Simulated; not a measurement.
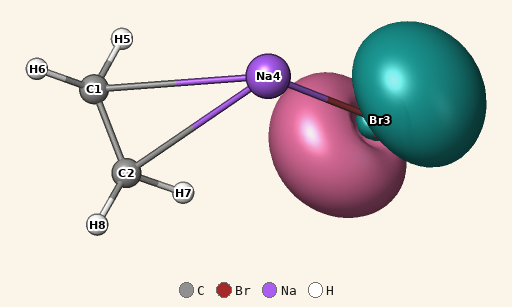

Figure 1: C$_{2}$H$_{4}$BrNa. The HOMO−1 at ±0.15 Å⁻³ᐟ² (teal and pink are the two phases), seen across its widest extent.

Geometry: r2SCAN-D4/def2-SVP.

Theory: isolated molecule in a Gaussian basis; Kohn-Sham density functional theory, functional PBE0.

Input

```
basis:
  gaussian:
    orbitals: def2-TZVPD
crystal:
  periodic: [false, false, false]
  atoms:
    - symbol: C
      position_ang: [1.250748, -0.148714, 0.162570]
    - symbol: C
      position_ang: [0.565068, 0.817583, -0.464535]
    - symbol: Br
      position_ang: [-2.786876, -1.128849, -1.126703]
    - symbol: Na
      position_ang: [-1.454835, -0.495029, 0.930594]
    - symbol: H
      position_ang: [1.131386, -1.201751, -0.125397]
    - symbol: H
      position_ang: [1.988505, 0.073324, 0.942182]
    - symbol: H
      position_ang: [-0.159381, 0.578399, -1.255520]
    - symbol: H
      position_ang: [0.708874, 1.874818, -0.212681]
hamiltonian:
  xc: {name: PBE0}
output: {forces: true, orbitals: {seedname: orbitals}}
```

Command:

```sh
dft run input.yaml --threads 1 --pin off --max-ram 2610MiB --events-out events.jsonl --progress --plain --runs-dir runs
```

> Describe this orbital and give its energy.

By Hirshfeld shares it lies mainly on Br3 (about 95 %); largely a lone pair of Br3. Its energy is −6.18 eV.

Run time: the run behind this (8 atoms in its input) needed 25 s (wall time) on one thread of Intel Xeon at 2.5 GHz (Skylake/Cascade Lake). The host was shared, and the program was a development build.
